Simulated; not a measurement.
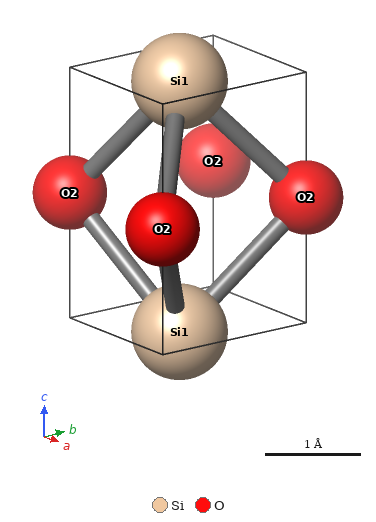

**Figure 1.** The structure (ball-and-stick view of the cell of the calculation, seen slightly off an axis; atoms are numbered from 1 in the order of the input). An atom can appear more than once, as a periodic image.

**SiO: single-point calculation**

SiO (2 atoms in the cell), computed with DFT PBE, scalar-relativistic, plane waves, PAW, no spin polarisation.

Figures and captions count atoms from 1; the log counts them from 0 in places.

### Input file
```yaml
crystal:
  lattice:
    - [2.5052679533, 0.0, 0.0]
    - [-1.2526339766, 2.1696256908, 0.0]
    - [0.0, 0.0, 2.6761166372]
  atoms:
    - { symbol: Si, position: [0.6666666667, 0.3333333333, 0.0] }
    - { symbol: O, position: [0.0, 0.0, 0.5] }
basis:
  ecutwfc: 420
kpoints:
  mp_grid: { grid: [12, 12, 6] }
hamiltonian:
  xc: pbe
scf:
  occupations: { method: gaussian, width: 0.1 }
output:
  forces: true
  stress: true
  eigenvalues: true
```

Hardware: 2 threads of Intel Xeon @ 2.90GHz (Ice Lake), 32 GiB of memory available, shared host.

Launched with:
```bash
dft run input.yaml --threads 2 --pin off --max-ram 6144MiB --backend cpu --events-out ev --progress --plain --runs-dir out
```

### The program's output
```
Engine: dft, x86_64-unknown-linux-gnu
Pseudopotentials: kind: paw
Pseudopotential: Si, paw, valence charge 4, recommended cutoff 420 eV (normal), Si.paw
Pseudopotential: O, paw, valence charge 6, recommended cutoff 420 eV (normal), O.paw
Functional definition: PBE
  parameter kappa = 0.804
  parameter beta = 0.06672455060314922
  exchange = pbe_x(kappa = kappa, mu = beta*pi^2/3)
  correlation = pbe_c(beta = beta)
Crystal: 2 atoms, lattice volume = 14.546 Å³
Basis set: ecut = 420 eV, 291 PW (Γ), exchange–correlation on 36×36×36 points (8 copies of the dense FFT grid, shifted against one another)
Bands: 9, of which v1, the nominal top of the filled ones, is band 5 counted from 1 (4 counted from 0)
Symmetry: 12 space group operations
Space group: P-6m2 (ITA 187), of the structure as read, at distance tolerance 2.4e-5 Å
k-points: 76 of 864 (time reversal used)
Non-local potential: Si, projectors of the file, l = 0: 2, l = 1: 2, l = 2: 2
Non-local potential: O, projectors of the file, l = 0: 2, l = 1: 2, l = 2: 1
PAW form: soft (Blöchl's): semilocal exchange-correlation on the pseudo side does not see the compensation charge
PAW one-centre angular grid: Si, 110 points (default); XC on 64 Gauss nodes
PAW one-centre angular grid: O, 110 points (default); XC on 64 Gauss nodes
Initial density: superposition of atomic densities (neutral atoms: chi_scale 0, normalization atom), corrected by the library's trained network
Initial wavefunctions: pseudopotential atomic-orbital guess
Functional: x = pbe(κ = 0.804, μ = 0.2195149727645171), c = pbe(β = 0.06672455060314922)
SCF iter   1: F=—  HF=-1200.115105 eV  |F-HF|=—  |Δ(HF+E_count)|=         —  Δρ=2.57e-2  dr2=5.14e-2  ethr=1.77e-3  ⟨swp⟩=5.3  Hψ=4833  notcnv=0
preconditioner: auto → none  [metal: Δε(μ)=0.039 eV  Ē_g=18.521 eV  σ=0.100 eV  W_gap=0.21  n_scr=2 (ndim 8)  ℏωp=30.8 eV  f_vac=0.000  D(μ)=0.43/eV (n_scr^D=0)  sad-step TF]
SCF iter   2: F=—  HF=-1200.107507 eV  |F-HF|=—  |Δ(HF+E_count)|=   7.60e-3  Δρ=1.42e-2  dr2=1.67e-2  ethr=5.14e-4  ⟨swp⟩=1.2  Hψ=1308  notcnv=0
SCF iter   3: F=—  HF=-1200.104344 eV  |F-HF|=—  |Δ(HF+E_count)|=   3.16e-3  Δρ=8.05e-4  dr2=3.20e-5  ethr=1.67e-4  ⟨swp⟩=3.0  Hψ=1122  notcnv=0
SCF iter   4: F=—  HF=-1200.104356 eV  |F-HF|=—  |Δ(HF+E_count)|=   1.24e-5  Δρ=1.26e-4  dr2=6.31e-7  ethr=3.20e-7  ⟨swp⟩=2.4  Hψ=1032  notcnv=0
iter 5 did not close the SCF: its close was put off for the readings that it lacked (scf_convergence_deferred on its scf_iter line)
SCF iter   5: F=-1200.104357 eV  HF=-1200.104357 eV  |F-HF|=3.82e-11  |Δ(HF+E_count)|=   3.86e-7  Δρ=5.59e-6  dr2=1.90e-9  ethr=6.31e-9  ⟨swp⟩=2.2  Hψ=1020  notcnv=0
SCF iter   6: F=-1200.104357 eV  HF=-1200.104357 eV  |F-HF|=2.43e-11  |Δ(HF+E_count)|=  5.65e-10  Δρ=7.11e-7  dr2=4.40e-11  ethr=1.90e-11  ⟨swp⟩=1.8  Hψ=2260  notcnv=0
SCF 1 converged in 6 iterations: F = -1200.104357 eV  dr2 = 4.40e-11
  greatest PAW one-centre occupation: 0.883 electrons in one spin orbital (limit 2), on the O atom at site 1 (counted from 0), in its partial waves of l = 0
SCF converged after 6 iterations
Free energy (F): -1200.104357 eV
Harris-Foulkes:  -1200.104357 eV  (|F-HF|=2.43e-11)
Internal energy: -1200.101643 eV  (E = F + TS)
E sigma→0 (E₀):  -1200.103000 eV
Entropy (-TS):   -0.002714 eV (-1.357 meV/atom)
Fermi energy:    17.903788 eV
--- Per-component energies (eV) ---
  E_band       = 66.124223
  E_kinetic    = 233.715689
  E_local      = -267.406419  (includes V_loc(G=0)·N_el)
  E_nonlocal   = 73.944853
  E_hartree    = 106.622445
  E_xc         = -134.761768
  E_vxc        = -148.799629  (∫ρ·V_xc dr)
  E_paw        = -671.053678  (= ΣΔE_a)
  E_vpaw       = -38.577669  (= ΣTr[D̂ρ^β])
  E_aug_tail   = 0.002411  (compensation charges beyond the density's cutoff)
  E_ewald      = -541.165176
  E_smearing   = -0.002714  (= −TS)
  E_closure    = 0.000000  (closes the sum)
  Σ components = -1200.104357   (vs F -1200.104357, Δ=0.00e0)
--- Forces (eV/Å), atoms counted from 1 ---
  atom   1  Si    -0.00000000    -0.00000000    -0.00000000
  atom   2  O      0.00000000     0.00000000     0.00000000
  max |Σ_I F_I| component: 2.22e-16 eV/Å
--- Stress (GPa, compression-positive) ---
       55.627622      -0.000000       0.000000
       -0.000000      55.627622       0.000000
        0.000000       0.000000     164.141982
  P = ⅓ Tr σ = 91.7991 GPa (917.991 kbar)
--- Band table (eV; the first three rows and the last of 76) ---
  k-point 0: bands = ["-8.6260", "8.5487", "11.4938", "11.9223", "11.9223", "23.0089", "27.6433", "27.6433", "29.1137"]
  k-point 1: bands = ["-8.2815", "5.6012", "12.0569", "12.0569", "14.3878", "23.2014", "28.0948", "28.0948", "29.4543"]
  k-point 2: bands = ["-7.4363", "2.3709", "12.3423", "12.3423", "17.6032", "22.4471", "29.4163", "29.4163", "30.3168"]
  k-point 75: bands = ["-4.1436", "5.7820", "6.5804", "7.9428", "13.6199", "15.6634", "26.1041", "26.3265", "30.3566"]
```

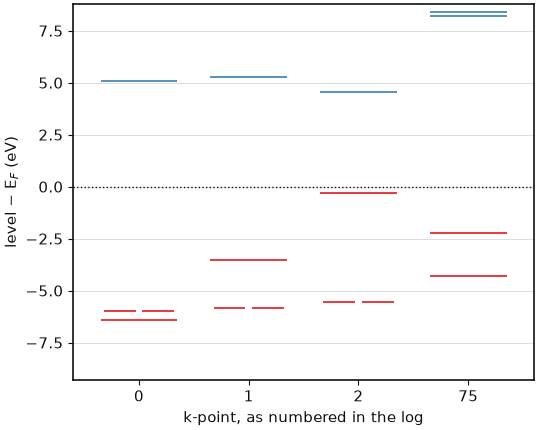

**Figure 2.** Kohn–Sham levels near the Fermi level (dotted) at the few k-points that the log prints; levels within 0.02 eV of each other stand side by side. The system is metallic on the full mesh.

### Summary

| quantity | value |
| --- | --- |
| outcome | converged |
| space group (tolerance 0.01 Å) | P-6m2 (187) |
| electrons treated | 10 |
| free energy | −1200.1044 eV |
| Fermi energy | 17.904 eV |
| gap on the k-point mesh | none (metallic) |
| pressure | 91.80 GPa |
| largest force (length of the vector) | under 0.001 eV/Å |
| wall time | 0.54 s (CPU time 0.95 s) |
| peak memory | 0.32 GiB |
